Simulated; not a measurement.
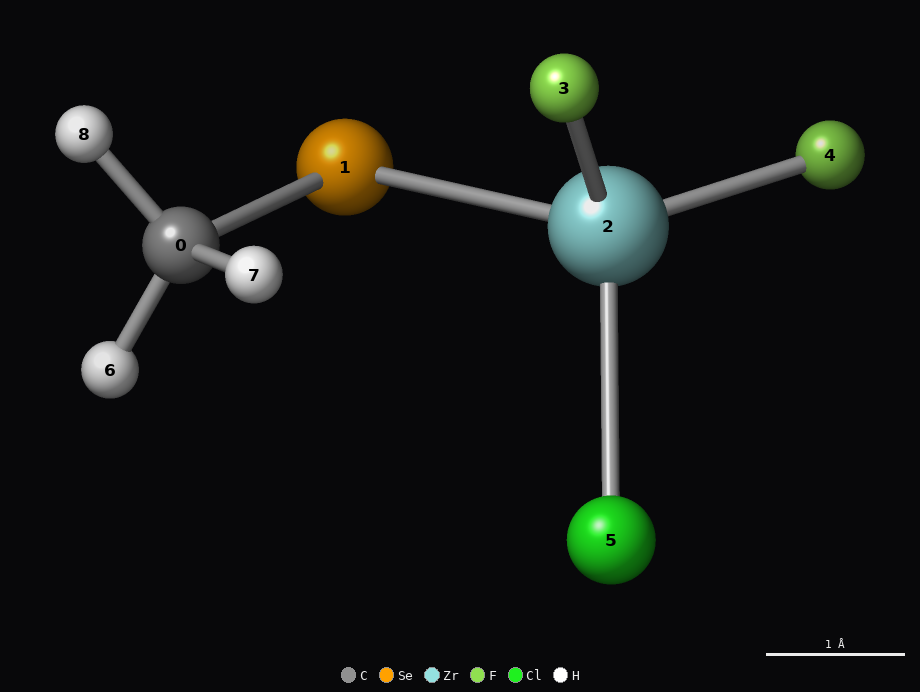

The picture shows the input geometry. Atoms are numbered from 0, in the order of the input.

The calculation was set up as follows.

```yaml
crystal:
  periodic: [false, false, false]
  atoms:
    - {symbol: C, position_ang: [-0.059997, -1.176267, 1.061952]}
    - {symbol: Se, position_ang: [1.569392, -0.106840, 0.746637]}
    - {symbol: Zr, position_ang: [0.230547, 1.101861, -1.032752]}
    - {symbol: F, position_ang: [-0.454545, -0.194070, -2.231996]}
    - {symbol: F, position_ang: [1.364765, 2.322412, -1.914623]}
    - {symbol: Cl, position_ang: [-1.573711, 2.197382, -0.010016]}
    - {symbol: H, position_ang: [-0.401571, -0.976319, 2.074414]}
    - {symbol: H, position_ang: [-0.876269, -0.944179, 0.370562]}
    - {symbol: H, position_ang: [0.201399, -2.223992, 0.935812]}
basis:
  gaussian: {orbitals: def2-SVP}
magnetization: {spin_polarized: true, initial_magnetization: 0}
hamiltonian: {xc: {name: BLYP}}
md: {timestep: 0.5 fs, n_steps: 50, ensemble: nvt_nose_hoover, temperature: 1500, initial_velocities: maxwell_boltzmann, seed: 150}
```

It was started with:

```sh
dft run in.yaml --threads 2 --pin off --events-out ev --progress --plain --max-ram 22528MiB --backend cpu
```

What the program printed (its end):

```
mean field -85662.13650481 eV, -3148.0254526701 hartree, gradient 2.6e-5 eV, S^2 0.000000; 0 other end points of the search recorded, 0 dependent functions left out
the calculation of the forces begins
reference -85662.13694063 eV, -3148.0254686864 hartree; 45, 45 occupied and 93, 93 virtual orbitals, 1447 factors
1447 factors; their error is unknown
mean field -85662.13650481 eV, -3148.0254526701 hartree, gradient 2.6e-5 eV, S^2 0.000000; 1 other end points of the search recorded, 0 dependent functions left out
the calculation of the forces begins
reference -85662.13694063 eV, -3148.0254686864 hartree; 45, 45 occupied and 93, 93 virtual orbitals, 1447 factors
md step    50: t =    25.00 fs  T =   995.0 K  F+E_penalty+E_count = -85662.13650481 eV  E_kin = 0.900252 eV  conserved = -85661.24890148 eV  (36 SCF iters)
Total energy: -85662.13694063 eV, -3148.0254686864 hartree
Atom 0 at     0.047501    -1.411967     1.315629 Å, force     3.369579    -1.283504     0.974028 eV/Å
Atom 1 at     1.555522    -0.062154     0.648184 Å, force    -0.485241    -0.995467     1.204602 eV/Å
Atom 2 at     0.155537     1.122612    -1.053142 Å, force     2.290432    -0.656979    -1.946333 eV/Å
Atom 3 at    -0.481737    -0.369116    -2.162044 Å, force     0.131313     0.765696     0.292962 eV/Å
Atom 4 at     1.646038     2.315575    -1.565637 Å, force    -1.091093    -0.689862     0.007577 eV/Å
Atom 5 at    -1.540142     2.245488    -0.074315 Å, force    -1.660502     1.016994     0.911218 eV/Å
Atom 6 at    -0.229713    -1.185393     2.364834 Å, force     0.301676     0.062833    -0.119843 eV/Å
Atom 7 at    -0.791015    -1.328961     0.701704 Å, force    -1.825065     0.049397    -1.525394 eV/Å
Atom 8 at     0.568834    -2.464194     1.215316 Å, force    -1.031098     1.730892     0.201183 eV/Å
Dipole moment:    -0.253627    -0.224806     0.174728 e Å
```

The calculation finished and met its thresholds.

The calculation behind this (9 atoms in its input) took 4.2 min of wall time on 2 threads of AMD EPYC 7R13. The host was shared, and the program was a development build.
